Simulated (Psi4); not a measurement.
C₂H₅B (charge −1): single-point calculation

- system: C₂H₅B, charge −1, multiplicity 2, SMILES [BH2-]C=C
- method: CCSD/3-21G, UHF, ddPCM solvent chlorobenzene (Psi4 1.11)

The run did not end well. The geometry comes from this level: GFN2-xTB.

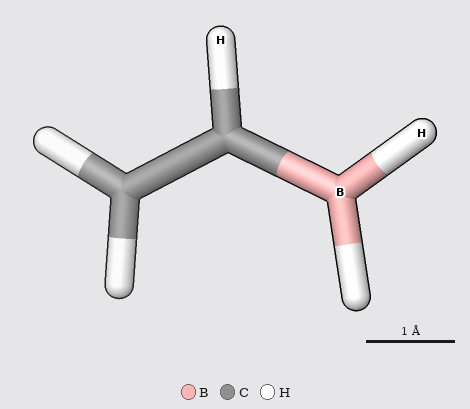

*The input geometry (stick view, seen at a tilt).*

Bond lengths as drawn: B–C 1.49 Å, B–H 1.21 Å, C–C 1.39 Å and C–H 1.08 to 1.10 Å.

### Input (c2h5b.dat)
```
memory 1600 MB

molecule {
  -1 2
  B
  C 1 R2
  C 2 R3 1 A3
  H 1 R4 2 A4 3 D4
  H 1 R5 4 A5 2 D5
  H 2 R6 3 A6 1 D6
  H 3 R7 2 A7 6 D7
  H 3 R8 7 A8 2 D8

  R2 = 1.487853
  R3 = 1.391782
  A3 = 128.93945
  R4 = 1.206748
  A4 = 122.98677
  D4 = -0.02007
  R5 = 1.212645
  A5 = 115.9743
  D5 = -179.95352
  R6 = 1.102454
  A6 = 112.72067
  D6 = -179.91908
  R7 = 1.088189
  A7 = 123.14615
  D7 = 0.39232
  R8 = 1.082827
  A8 = 115.35355
  D8 = -179.52995
  symmetry c1
  no_reorient
  no_com
}

set basis 3-21G
set reference uhf
set scf_type df
set freeze_core true
set cc_type df
set qc_module occ
set basis_guess 3-21G
set diis false
set orbital_optimizer_package ooo
set maxiter 100
set ddx true
set ddx_model pcm
set ddx_solvent chlorobenzene
set ddx_radii_set uff

e, wfn = energy("ccsd", return_wfn=True)
```

Hardware: 1 thread of Intel Xeon @ 2.50GHz (Skylake/Cascade Lake), 128 GiB of memory available, shared host.

Command:
```bash
psi4 -n 1 c2h5b.dat c2h5b.out
```

### Output
```
Psi4 1.11 release

    For method 'CCSD', SCF Algorithm Type (re)set to DISK_DF.
  PCM or DDX continuum solvation does not make use of molecular symmetry: further calculations in C1 point group.

  //>>>>>>>>>>>>>>>>>>>>>>>>>>>>>>>>>>>//
  //       Guess SCF, 3-21G Basis      //
  //<<<<<<<<<<<<<<<<<<<<<<<<<<<<<<<<<<<//

   => Loading Basis Set <=

    Name: 3-21G
    Role: ORBITAL
    Keyword: BASIS

         ---------------------------------------------------------
                           SCF Castup computation
         ---------------------------------------------------------
                                   SCF
                              UHF Reference
                        1 Threads,   1525 MiB Core
         ---------------------------------------------------------

  ==> Geometry <==

    Molecular point group: c1
    Full point group: C1

    Geometry (in Angstrom), charge = -1, multiplicity = 2:

       Center              X                  Y                   Z               Mass
    ------------   -----------------  -----------------  -----------------  -----------------
         B            0.000186706903     0.376674756520    -1.309108427358    11.009305360000
         C            0.000186706903     0.376674756520     0.178744572642    12.000000000000
         C            0.000186706903    -0.705868023696     1.053477825997    12.000000000000
         H            0.000541273508    -0.635540946758    -1.966116783335     1.007825032230
         H           -0.001061613494     1.415689228813    -1.934372582805     1.007825032230
         H            0.001622898260     1.346995873124     0.702079733072     1.007825032230
         H           -0.004765150709    -0.596034729121     2.136098454948     1.007825032230
         H           -0.002823135518    -1.726191115364     0.690922945478     1.007825032230

  Running in c1 symmetry.

  Rotational constants: A =      1.80714  B =      0.31602  C =      0.26898 [cm^-1]
  Rotational constants: A =  54176.55749  B =   9473.97088  C =   8063.83965 [MHz]
  Nuclear repulsion =   57.311991323516217

  Charge       = -1
  Multiplicity = 2
  Electrons    = 23
  Nalpha       = 12
  Nbeta        = 11

  ==> Algorithm <==

  SCF Algorithm Type is DF.
  DIIS disabled.
  MOM disabled.
  Fractional occupation disabled.
  Guess Type is SAD.
  Energy threshold   = 1.00e-08
  Density threshold  = 1.00e-08
  Integral threshold = 1.00e-12

  ==> Primary Basis <==

  Basis Set: 3-21G
    Blend: 3-21G
    Number of shells: 25
    Number of basis functions: 37
    Number of Cartesian functions: 37
    Spherical Harmonics?: false
    Max angular momentum: 1

   => Loading Basis Set <=

    Name: (3-21G AUX)
    Role: JKFIT
    Keyword: DF_BASIS_SCF

  ==> Integral Setup <==

  DFHelper Memory: AOs need 0.005 GiB; user supplied 1.118 GiB.
  SCF_SUBTYPE=INCORE selected. In-core MEM_DF algorithm will be used.
  Using in-core AOs.

  ==> MemDFJK: Density-Fitted J/K Matrices <==

    J tasked:                   Yes
    K tasked:                   Yes
    wK tasked:                   No
    Memory [MiB]:              1144
    Algorithm:                 Core
    Schwarz Cutoff:           1E-12
    Mask sparsity (%):       0.5844
    Fitting Condition:        1E-10

   => Auxiliary Basis Set <=

  Basis Set: (3-21G AUX)
    Blend: DEF2-UNIVERSAL-JKFIT
    Number of shells: 105
    Number of basis functions: 367
    Number of Cartesian functions: 367
    Spherical Harmonics?: false
    Max angular momentum: 4

  Minimum eigenvalue in the overlap matrix is 1.4249946581E-02.
  Reciprocal condition number of the overlap matrix is 3.4265614799E-03.
    Using symmetric orthogonalization.

  ==> Pre-Iterations <==

  SCF Guess: Superposition of Atomic Densities via on-the-fly atomic UHF (no occupation information).

   -------------------------
    Irrep   Nso     Nmo
   -------------------------
     A         37      37
   -------------------------
    Total      37      37
   -------------------------

  ==> Iterations <==

                           Total Energy        Delta E     RMS |[F,P]|

    Note: OpenOrbitalOptimizer not compatible with at least one of the following. Falling back to orbital_optimizer_package=internal
          reference='UHF', soscf=0, mom=False, frac=False, efp=False,
          pcm=0, ddx=1, pe=0, autograc=False, level_shift=False,
          guess_mix=0

AttributeError: 'psi4.core.UHF' object has no attribute 'ddx'

Printing out the relevant lines from the Psithon --> Python processed input file:
    core.set_global_option("MAXITER", 100)
    core.set_global_option("DDX", "true")
    core.set_global_option("DDX_MODEL", "pcm")
    core.set_global_option("DDX_SOLVENT", "chlorobenzene")
    core.set_global_option("DDX_RADII_SET", "uff")
--> e, wfn = energy("ccsd", return_wfn=True)

!------------------------------------------------!
!                                                !
!  'psi4.core.UHF' object has no attribute 'ddx' !
!                                                !
!------------------------------------------------!

    Psi4 run time: 0:00:01.01
```

### Outcome

- outcome: ended with an error
- wall time: 2.4 s
- peak memory: 0.16 GiB

### Diagnosis

Settings chosen away from the usual ones: basis_guess set to 3-21G; diis set to false; orbital_optimizer_package set to ooo. The run ended with an error: “'psi4.core.UHF' object has no attribute 'ddx'”
